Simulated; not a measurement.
## Geometry relaxation, with input and output: MgSi₃₂C₃₂ (charge +2) (part 1 of 2)

System: MgSi₃₂C₃₂ (defect cell, 65 atoms in the cell, total charge +2).
Method: DFT, PBEsol, PAW, plane waves.

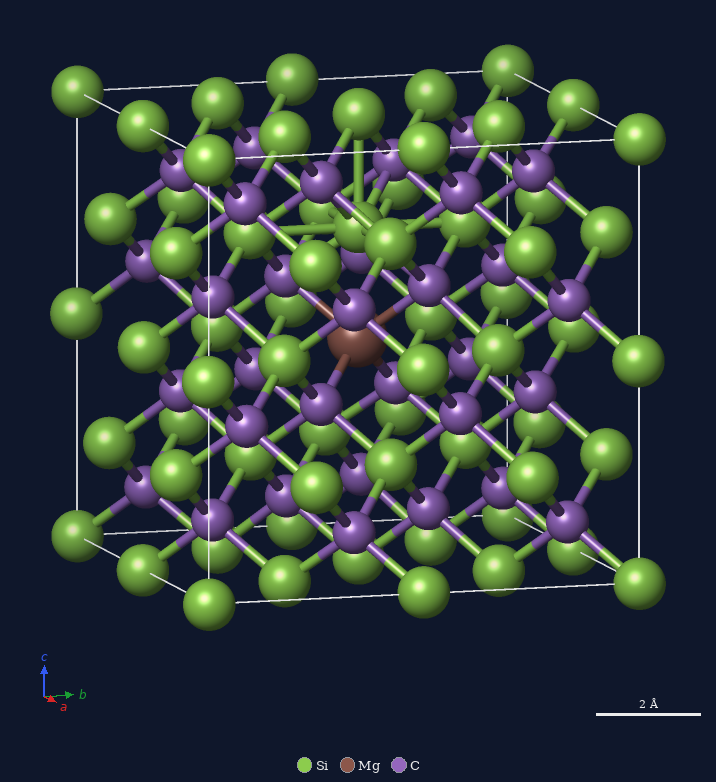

**Figure 1.** The input geometry (ball-and-stick view of the cell of the calculation, seen slightly off an axis). An atom can appear more than once, as a periodic image.

**Input file**
```yaml
crystal:
  lattice:
    - [8.713706, 0.000000, 0.000000]
    - [0.000000, 8.713706, 0.000000]
    - [0.000000, 0.000000, 8.713706]
  atoms:
    - { symbol: Si, position: [0.999567, 0.001461, 0.998185] }
    - { symbol: Si, position: [0.001822, 0.998126, 0.499668] }
    - { symbol: Si, position: [0.997932, 0.500586, 0.002008] }
    - { symbol: Si, position: [0.996800, 0.499159, 0.502778] }
    - { symbol: Si, position: [0.500091, 0.000223, 0.998393] }
    - { symbol: Si, position: [0.502105, 0.002062, 0.500515] }
    - { symbol: Si, position: [0.497883, 0.502626, 0.001206] }
    - { symbol: Si, position: [0.251031, 0.250186, 0.999654] }
    - { symbol: Si, position: [0.249415, 0.249352, 0.499012] }
    - { symbol: Si, position: [0.249409, 0.745688, 0.994023] }
    - { symbol: Si, position: [0.248967, 0.747081, 0.500540] }
    - { symbol: Si, position: [0.747747, 0.253917, 0.000491] }
    - { symbol: Si, position: [0.750106, 0.252209, 0.496570] }
    - { symbol: Si, position: [0.750723, 0.750568, 0.000996] }
    - { symbol: Si, position: [0.751685, 0.748803, 0.497079] }
    - { symbol: Si, position: [0.251612, 0.998097, 0.246864] }
    - { symbol: Si, position: [0.250009, 0.001429, 0.750561] }
    - { symbol: Si, position: [0.253700, 0.499409, 0.254047] }
    - { symbol: Si, position: [0.250760, 0.499995, 0.751430] }
    - { symbol: Si, position: [0.751436, 0.000341, 0.251079] }
    - { symbol: Si, position: [0.750560, 0.000736, 0.750890] }
    - { symbol: Si, position: [0.746885, 0.501096, 0.250686] }
    - { symbol: Si, position: [0.750143, 0.498591, 0.748363] }
    - { symbol: Si, position: [0.002591, 0.250146, 0.250231] }
    - { symbol: Si, position: [0.004920, 0.246786, 0.749630] }
    - { symbol: Si, position: [0.997778, 0.753278, 0.247917] }
    - { symbol: Si, position: [0.001091, 0.746893, 0.756450] }
    - { symbol: Si, position: [0.500361, 0.251038, 0.247556] }
    - { symbol: Si, position: [0.503472, 0.247700, 0.746410] }
    - { symbol: Si, position: [0.500080, 0.750438, 0.250414] }
    - { symbol: Si, position: [0.497210, 0.748810, 0.747995] }
    - { symbol: Si, position: [0.503813, 0.500533, 0.748280] }
    - { symbol: Mg, position: [0.500588, 0.498461, 0.499737] }
    - { symbol: C, position: [0.122987, 0.122240, 0.121917] }
    - { symbol: C, position: [0.127505, 0.123229, 0.630937] }
    - { symbol: C, position: [0.127491, 0.621274, 0.127969] }
    - { symbol: C, position: [0.121914, 0.624706, 0.626133] }
    - { symbol: C, position: [0.624240, 0.124299, 0.125203] }
    - { symbol: C, position: [0.622284, 0.125593, 0.626691] }
    - { symbol: C, position: [0.622099, 0.626077, 0.126576] }
    - { symbol: C, position: [0.623378, 0.627575, 0.628647] }
    - { symbol: C, position: [0.375373, 0.371866, 0.129318] }
    - { symbol: C, position: [0.373725, 0.370684, 0.623853] }
    - { symbol: C, position: [0.372876, 0.875330, 0.122492] }
    - { symbol: C, position: [0.372180, 0.875436, 0.624464] }
    - { symbol: C, position: [0.875769, 0.376159, 0.123512] }
    - { symbol: C, position: [0.878940, 0.375320, 0.625490] }
    - { symbol: C, position: [0.874865, 0.872109, 0.124102] }
    - { symbol: C, position: [0.876096, 0.875432, 0.622750] }
    - { symbol: C, position: [0.374422, 0.125810, 0.377101] }
    - { symbol: C, position: [0.375401, 0.127244, 0.873308] }
    - { symbol: C, position: [0.370197, 0.627041, 0.370952] }
    - { symbol: C, position: [0.373402, 0.622170, 0.873080] }
    - { symbol: C, position: [0.876664, 0.126207, 0.374788] }
    - { symbol: C, position: [0.873217, 0.123663, 0.875320] }
    - { symbol: C, position: [0.873901, 0.623623, 0.379417] }
    - { symbol: C, position: [0.874841, 0.625086, 0.876520] }
    - { symbol: C, position: [0.123471, 0.377746, 0.375946] }
    - { symbol: C, position: [0.124157, 0.375118, 0.873418] }
    - { symbol: C, position: [0.125619, 0.873215, 0.375292] }
    - { symbol: C, position: [0.125656, 0.878764, 0.874422] }
    - { symbol: C, position: [0.628468, 0.375241, 0.373969] }
    - { symbol: C, position: [0.624550, 0.376677, 0.873290] }
    - { symbol: C, position: [0.622779, 0.874230, 0.377785] }
    - { symbol: C, position: [0.625881, 0.869300, 0.875864] }
  symmetry: { detect: false }
kpoints:
  mp_grid: { grid: [1, 1, 1], shift: [0.25, 0.25, 0.25] }
hamiltonian:
  xc: pbesol
total_charge: 2
scf:
  occupations: { method: fermi_dirac, width: 0.01 }
relax:
  f_tol: 0.03
  max_steps: 80
  escape_saddle: false
  adjacent_minimum: "off"
output:
  forces: true
  eigenvalues: true
  populations: true
  charged_corrections: { epsilon: 9.7 }
  write_density: true
  write_potential: true
  elf: true
  volumetric_format: npy
```

Launched with:
```bash
dft run in.yaml --threads 4 --pin off --max-ram 42750MiB --runs-dir r --events-out ev --progress --plain --backend cuda --devices 0, --max-vram 37GiB
```

**Log**
```
Pseudopotentials: kind: paw
Functional definition: PBEsol
  exchange = pbesol_x
  correlation = pbesol_c
Crystal: 65 atoms, lattice volume = 661.620 Å³
Basis set: ecut = 420 eV, 13037 PW (Γ), exchange–correlation on 120×120×120 points (8 copies of the dense FFT grid, shifted against one another)
Bands: 197, of which v1, the nominal top of the filled ones, is band 132 counted from 1 (131 counted from 0)
Symmetry: 1 space group operations
k-points: 1
Non-local potential: Si, projectors of the file, l = 0: 2, l = 1: 2, l = 2: 2
Non-local potential: Mg, projectors of the file, l = 0: 3, l = 1: 2, l = 2: 1
Non-local potential: C, projectors of the file, l = 0: 2, l = 1: 2, l = 2: 1
PAW form: soft (Blöchl's): semilocal exchange-correlation on the pseudo side does not see the compensation charge
PAW frozen core: Si, regenerated for the run's functional, and the local potential with it (the file was generated under x = pbe(κ = 0.804, μ = 0.2195149727645171), c = pbe(β = 0.06672455060314922))
PAW frozen core: Mg, regenerated for the run's functional, and the local potential with it (the file was generated under x = pbe(κ = 0.804, μ = 0.2195149727645171), c = pbe(β = 0.06672455060314922))
PAW frozen core: C, regenerated for the run's functional, and the local potential with it (the file was generated under x = pbe(κ = 0.804, μ = 0.2195149727645171), c = pbe(β = 0.06672455060314922))
PAW one-centre angular grid: Si, 110 points (default); XC on 64 Gauss nodes
PAW one-centre angular grid: Mg, 110 points (default); XC on 64 Gauss nodes
PAW one-centre angular grid: C, 110 points (default); XC on 64 Gauss nodes
Initial density: superposition of atomic densities (neutral atoms scaled as one to the charged cell's electrons: chi_scale 0, normalization atom), corrected by the library's trained network
Initial wavefunctions: pseudopotential atomic-orbital guess
Functional: x = pbesol(κ = 0.804, μ = 0.12345679012345678), c = pbesol(β = 0.046)
SCF iter   1: F=—  HF=-29719.368483 eV  |F-HF|=—  |Δ(HF+E_count)|=         —  Δρ=8.30e-3  dr2=1.48e0  ethr=1.77e-3  ⟨swp⟩=6.0  Hψ=905  notcnv=0  defer=30
preconditioner: auto → Resta (q_TF=auto, 2.341 Å⁻¹)  ε∞=4.8  [insulator: Δε(μ)=1.144 eV  Ē_g=11.789 eV  σ=0.010 eV  W_gap=1.00  n_scr=146 (ndim 8)  ℏωp=23.1 eV  f_vac=0.000  D(μ)=0.00/eV (n_scr^D=0)  ε∞_Penn≈4.8]
SCF iter   2: F=—  HF=-29719.048908 eV  |F-HF|=—  |Δ(HF+E_count)|=   3.20e-1  Δρ=4.40e-3  dr2=2.49e-1  ethr=5.60e-4  ⟨swp⟩=3.0  Hψ=238  notcnv=0  defer=58
SCF iter   3: F=—  HF=-29718.975291 eV  |F-HF|=—  |Δ(HF+E_count)|=   7.36e-2  Δρ=1.38e-3  dr2=1.63e-2  ethr=9.42e-5  ⟨swp⟩=3.0  Hψ=249  notcnv=0  defer=58
SCF iter   4: F=—  HF=-29718.971403 eV  |F-HF|=—  |Δ(HF+E_count)|=   3.89e-3  Δρ=4.69e-4  dr2=2.06e-3  ethr=6.16e-6  ⟨swp⟩=3.0  Hψ=340  notcnv=0  defer=58
SCF iter   5: F=—  HF=-29718.970995 eV  |F-HF|=—  |Δ(HF+E_count)|=   4.08e-4  Δρ=1.09e-4  dr2=6.54e-5  ethr=7.79e-7  ⟨swp⟩=2.0  Hψ=264  notcnv=0  defer=58
SCF iter   6: F=-29718.970996 eV  HF=-29718.971000 eV  |F-HF|=4.00e-6  |Δ(HF+E_count)|=   5.70e-6  Δρ=3.16e-5  dr2=7.46e-6  ethr=8.52e-9  ⟨swp⟩=23.0  Hψ=2204  notcnv=0
SCF 1 converged in 6 iterations: F = -29718.970996 eV  dr2 = 7.46e-6
  greatest PAW one-centre occupation: 1.002 electrons in one spin orbital (limit 2), on the Mg atom at site 32 (counted from 0), in its partial waves of l = 1
relax step   1: F+E_penalty+E_count = -29718.97099625 eV  Δ(F+E_penalty+E_count) = +0.000e0 eV  max|allowed force component| = 7.399e0 eV/Å  Δτ_max = 0.0000 Å  (6 SCF iters, dr2 threshold 2.25e-5 eV, accepted)
Initial density: handed on by an earlier stage of this run
Initial wavefunctions: those handed on with the density
iter 1 solved again at ethr=3.14e-4 eV; its pass at ethr=3.10e-3 eV (dr2=8.28e-1 eV) is discarded
SCF iter   1: F=—  HF=-29724.323090 eV  |F-HF|=—  |Δ(HF+E_count)|=         —  Δρ=1.10e-2  dr2=8.28e-1  ethr=3.14e-4  ⟨swp⟩=1.0  Hψ=700  notcnv=0  defer=59
preconditioner: auto → Resta (q_TF=auto, 2.341 Å⁻¹)  ε∞=4.8  [insulator: Δε(μ)=1.244 eV  Ē_g=11.852 eV  σ=0.010 eV  W_gap=1.00  n_scr=146 (ndim 8)  ℏωp=23.1 eV  f_vac=0.000  D(μ)=0.00/eV (n_scr^D=0)  ε∞_Penn≈4.8]
SCF iter   2: F=—  HF=-29724.118051 eV  |F-HF|=—  |Δ(HF+E_count)|=   2.05e-1  Δρ=5.30e-3  dr2=1.65e-1  ethr=3.13e-4  ⟨swp⟩=3.0  Hψ=262  notcnv=0  defer=59
SCF iter   3: F=—  HF=-29724.070351 eV  |F-HF|=—  |Δ(HF+E_count)|=   4.77e-2  Δρ=1.01e-3  dr2=5.37e-3  ethr=6.27e-5  ⟨swp⟩=2.0  Hψ=275  notcnv=0  defer=59
SCF iter   4: F=—  HF=-29724.070566 eV  |F-HF|=—  |Δ(HF+E_count)|=   2.16e-4  Δρ=2.48e-4  dr2=4.54e-4  ethr=2.03e-6  ⟨swp⟩=2.0  Hψ=328  notcnv=0  defer=59
SCF iter   5: F=-29724.070496 eV  HF=-29724.070512 eV  |F-HF|=1.62e-5  |Δ(HF+E_count)|=   5.42e-5  Δρ=6.29e-5  dr2=3.08e-5  ethr=3.79e-8  ⟨swp⟩=20.0  Hψ=2017  notcnv=0
SCF 2 converged in 5 iterations: F = -29724.070496 eV  dr2 = 3.08e-5
  greatest PAW one-centre occupation: 1.001 electrons in one spin orbital (limit 2), on the Mg atom at site 32 (counted from 0), in its partial waves of l = 1
relax step   2: F+E_penalty+E_count = -29724.07049601 eV  Δ(F+E_penalty+E_count) = -5.099e0 eV  max|allowed force component| = 3.135e0 eV/Å  Δτ_max = 0.1304 Å  (5 SCF iters, dr2 threshold 1.00e-4 eV, accepted)
SCF iter   1: F=—  HF=-29725.614329 eV  |F-HF|=—  |Δ(HF+E_count)|=         —  Δρ=1.08e-2  dr2=9.26e-1  ethr=2.33e-3  ⟨swp⟩=4.0  Hψ=475  notcnv=0  defer=49
preconditioner: auto → Resta (q_TF=auto, 2.341 Å⁻¹)  ε∞=4.8  [insulator: Δε(μ)=1.557 eV  Ē_g=11.868 eV  σ=0.010 eV  W_gap=1.00  n_scr=146 (ndim 8)  ℏωp=23.1 eV  f_vac=0.000  D(μ)=0.00/eV (n_scr^D=0)  ε∞_Penn≈4.8]
SCF iter   2: F=—  HF=-29725.370537 eV  |F-HF|=—  |Δ(HF+E_count)|=   2.44e-1  Δρ=5.11e-3  dr2=1.78e-1  ethr=3.51e-4  ⟨swp⟩=2.0  Hψ=241  notcnv=0  defer=59
SCF iter   3: F=—  HF=-29725.315614 eV  |F-HF|=—  |Δ(HF+E_count)|=   5.49e-2  Δρ=9.48e-4  dr2=5.48e-3  ethr=6.76e-5  ⟨swp⟩=3.0  Hψ=276  notcnv=0  defer=59
SCF iter   4: F=—  HF=-29725.315069 eV  |F-HF|=—  |Δ(HF+E_count)|=   5.45e-4  Δρ=2.78e-4  dr2=5.22e-4  ethr=2.08e-6  ⟨swp⟩=2.0  Hψ=328  notcnv=0  defer=59
relax step   3: F+E_penalty+E_count = -29725.31499774 eV  Δ(F+E_penalty+E_count) = -1.245e0 eV  max|allowed force component| = 3.239e-1 eV/Å  Δτ_max = 0.1956 Å  (5 SCF iters, dr2 threshold 1.00e-4 eV, accepted)
preconditioner: auto → Resta (q_TF=auto, 2.341 Å⁻¹)  ε∞=4.8  [insulator: Δε(μ)=1.473 eV  Ē_g=11.855 eV  σ=0.010 eV  W_gap=1.00  n_scr=146 (ndim 8)  ℏωp=23.1 eV  f_vac=0.000  D(μ)=0.00/eV (n_scr^D=0)  ε∞_Penn≈4.8]
SCF iter   3: F=—  HF=-29725.341188 eV  |F-HF|=—  |Δ(HF+E_count)|=   2.74e-3  Δρ=1.97e-4  dr2=2.06e-4  ethr=2.50e-6  ⟨swp⟩=2.0  Hψ=275  notcnv=0  defer=59
SCF iter   4: F=—  HF=-29725.341372 eV  |F-HF|=—  |Δ(HF+E_count)|=   1.84e-4  Δρ=5.18e-5  dr2=1.78e-5  ethr=7.80e-8  ⟨swp⟩=2.0  Hψ=268  notcnv=0  defer=59
SCF iter   5: F=-29725.341370 eV  HF=-29725.341370 eV  |F-HF|=2.46e-7  |Δ(HF+E_count)|=   1.56e-6  Δρ=1.06e-5  dr2=7.59e-7  ethr=2.48e-9  ⟨swp⟩=19.0  Hψ=1939  notcnv=0
SCF 4 converged in 5 iterations: F = -29725.341370 eV  dr2 = 7.59e-7
  greatest PAW one-centre occupation: 1.000 electrons in one spin orbital (limit 2), on the Mg atom at site 32 (counted from 0), in its partial waves of l = 1
relax step   4: F+E_penalty+E_count = -29725.34137019 eV  Δ(F+E_penalty+E_count) = -2.637e-2 eV  max|allowed force component| = 1.443e-1 eV/Å  Δτ_max = 0.0262 Å  (5 SCF iters, dr2 threshold 6.56e-6 eV, accepted)
SCF iter   1: F=—  HF=-29725.343580 eV  |F-HF|=—  |Δ(HF+E_count)|=         —  Δρ=1.60e-3  dr2=1.66e-2  ethr=6.29e-5  ⟨swp⟩=3.0  Hψ=375  notcnv=0  defer=59
preconditioner: auto → Resta (q_TF=auto, 2.341 Å⁻¹)  ε∞=4.8  [insulator: Δε(μ)=1.461 eV  Ē_g=11.855 eV  σ=0.010 eV  W_gap=1.00  n_scr=146 (ndim 8)  ℏωp=23.1 eV  f_vac=0.000  D(μ)=0.00/eV (n_scr^D=0)  ε∞_Penn≈4.8]
SCF iter   2: F=—  HF=-29725.339403 eV  |F-HF|=—  |Δ(HF+E_count)|=   4.18e-3  Δρ=8.11e-4  dr2=3.65e-3  ethr=6.29e-6  ⟨swp⟩=2.0  Hψ=358  notcnv=0  defer=59
SCF iter   3: F=—  HF=-29725.337284 eV  |F-HF|=—  |Δ(HF+E_count)|=   2.12e-3  Δρ=1.28e-4  dr2=1.05e-4  ethr=1.38e-6  ⟨swp⟩=2.0  Hψ=269  notcnv=0  defer=59
SCF iter   4: F=—  HF=-29725.337625 eV  |F-HF|=—  |Δ(HF+E_count)|=   3.42e-4  Δρ=3.88e-5  dr2=7.72e-6  ethr=3.96e-8  ⟨swp⟩=2.0  Hψ=269  notcnv=0  defer=59
SCF iter   5: F=-29725.337625 eV  HF=-29725.337625 eV  |F-HF|=7.10e-8  |Δ(HF+E_count)|=   6.52e-8  Δρ=7.25e-6  dr2=3.35e-7  ethr=4.93e-10  ⟨swp⟩=18.0  Hψ=1934  notcnv=0
SCF 5 converged in 5 iterations: F = -29725.337625 eV  dr2 = 3.35e-7
relax step   5: F+E_penalty+E_count = -29725.33762506 eV  Δ(F+E_penalty+E_count) = +3.745e-3 eV  max|allowed force component| = 2.409e-1 eV/Å  Δτ_max = 0.0302 Å  (5 SCF iters, dr2 threshold 1.30e-6 eV, rejected (line search))
SCF iter   1: F=—  HF=-29725.350715 eV  |F-HF|=—  |Δ(HF+E_count)|=         —  Δρ=1.06e-3  dr2=7.45e-3  ethr=2.95e-5  ⟨swp⟩=3.0  Hψ=375  notcnv=0  defer=59
preconditioner: auto → Resta (q_TF=auto, 2.341 Å⁻¹)  ε∞=4.8  [insulator: Δε(μ)=1.491 eV  Ē_g=11.854 eV  σ=0.010 eV  W_gap=1.00  n_scr=146 (ndim 8)  ℏωp=23.1 eV  f_vac=0.000  D(μ)=0.00/eV (n_scr^D=0)  ε∞_Penn≈4.8]
SCF iter   2: F=—  HF=-29725.348796 eV  |F-HF|=—  |Δ(HF+E_count)|=   1.92e-3  Δρ=5.33e-4  dr2=1.62e-3  ethr=2.82e-6  ⟨swp⟩=2.0  Hψ=357  notcnv=0  defer=59
SCF iter   3: F=—  HF=-29725.347421 eV  |F-HF|=—  |Δ(HF+E_count)|=   1.38e-3  Δρ=8.25e-5  dr2=3.95e-5  ethr=6.15e-7  ⟨swp⟩=2.0  Hψ=269  notcnv=0  defer=59
SCF iter   4: F=—  HF=-29725.347613 eV  |F-HF|=—  |Δ(HF+E_count)|=   1.92e-4  Δρ=2.47e-5  dr2=2.85e-6  ethr=1.50e-8  ⟨swp⟩=2.0  Hψ=269  notcnv=0  defer=59
SCF iter   5: F=—  HF=-29725.347613 eV  |F-HF|=—  |Δ(HF+E_count)|=   7.77e-9  Δρ=4.50e-6  dr2=1.36e-7  ethr=1.08e-9  ⟨swp⟩=2.0  Hψ=269  notcnv=0  defer=59
SCF iter   6: F=-29725.347613 eV  HF=-29725.347613 eV  |F-HF|=2.66e-9  |Δ(HF+E_count)|=   3.85e-9  Δρ=1.25e-6  dr2=9.89e-9  ethr=3.79e-11  ⟨swp⟩=19.0  Hψ=1978  notcnv=0
SCF 6 converged in 6 iterations: F = -29725.347613 eV  dr2 = 9.89e-9
relax step   6: F+E_penalty+E_count = -29725.34761322 eV  Δ(F+E_penalty+E_count) = -6.243e-3 eV  max|allowed force component| = 2.478e-2 eV/Å  Δτ_max = 0.0151 Å  (6 SCF iters, accepted)
```

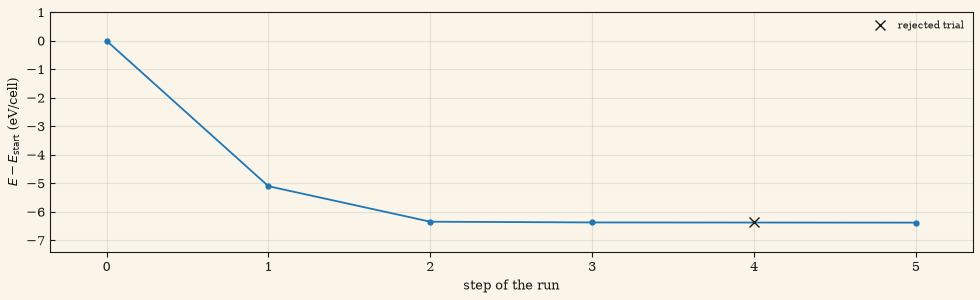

**Figure 2.** Progress of the relaxation, step by step (the first geometry is step 0 here and step 1 in the log).

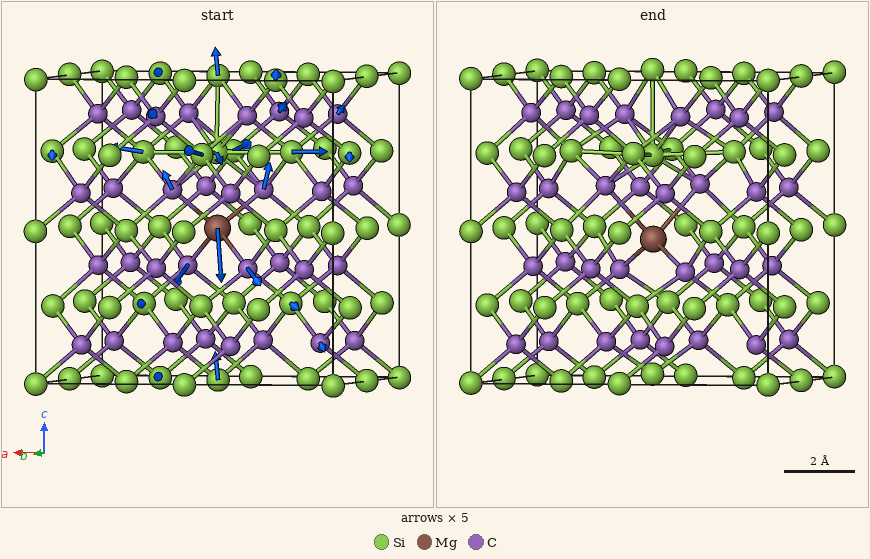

**Figure 3.** Before (left) and after (right) the relaxation, at one scale (ball-and-stick view of the cell of the calculation (origin shifted), seen at an oblique angle). The blue arrows give the displacements, magnified 5 times. Mg33 moves most: 0.32 Å. Largest moves by element: Mg 0.32 Å, C 0.23 Å, Si 0.22 Å. The cell stays as it was. Among the contacts that change: Mg33–C41 1.916 → 2.247 Å, Mg33–C43 1.906 → 2.221 Å, Si7–Si32 2.205 → 2.446 Å, Si23–Si32 2.147 → 2.381 Å. Among the angles that change: C41–Mg33–C43 109.5° → 91.6°, C52–Mg33–C62 109.6° → 125.4°, Si9–C43–Mg33 109.7° → 95.3°. The energy falls by 6.377 eV per cell of the calculation in 5 geometry steps. The largest force component goes from 7.4 to 0.025 eV/Å. The line search rejected the trial step at point 4 (counted from 0) and went back. (Atoms are counted from 1 in the order of the input.)

Time and hardware: the PBEsol relaxation behind this (65 atoms in its input) needed 14 s of wall time on one NVIDIA H100 GPU, with 4 threads of AMD EPYC 7R13. The host was shared, so the time is rough. The program was a development build.
